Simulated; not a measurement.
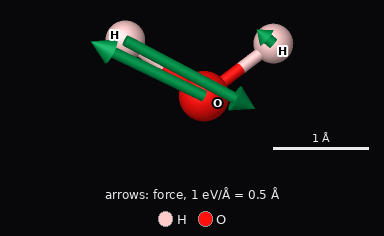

Starting geometry of H₂O with the computed forces as green arrows. A ball-and-stick model, seen at a tilt.

It is one of the separated reactants of a reaction.

All numbers below come from RKS PBE0-D4/def2-TZVP.

Input
```yaml
crystal:
  periodic: [false, false, false]
  atoms:
    - {symbol: H, position_ang: [1.338008, 0.043420, -0.530562]}
    - {symbol: O, position_ang: [1.257484, -0.899784, -0.120649]}
    - {symbol: H, position_ang: [1.959419, -1.033471, 0.521376]}
basis:
  gaussian: {orbitals: def2-TZVP}
hamiltonian: {xc: pbe0, dispersion: d4}
relax: {f_tol: 0.005, max_steps: 200}
```

Run as
```bash
dft run in.yaml --threads 4 --pin off --events-out ev --progress --plain --max-ram 9574MiB
```

Q: What follows when this structure is relaxed?

A: It isn't relaxed: the largest force vector, on H1, is 3.16 eV/Å. The final displacements follow the starting forces only in part (cosine between the two patterns 0.77). Over 4 geometry steps the energy falls by 13.5 kJ/mol. Largest force component: 2.8 eV/Å at the start, 0.0022 eV/Å at the end. The largest move after the best rigid fit is that of H1, 0.065 Å. By element the largest moves are H 0.065 Å, O 0.025 Å. Among the contacts that change: H1–O2 1.032 → 0.960 Å. Bond angles that change, for instance: H1–O2–H3 109.6° → 105.0°. Cost: 1.9 s on 4 threads of Intel Xeon @ 2.50GHz, on a shared host.
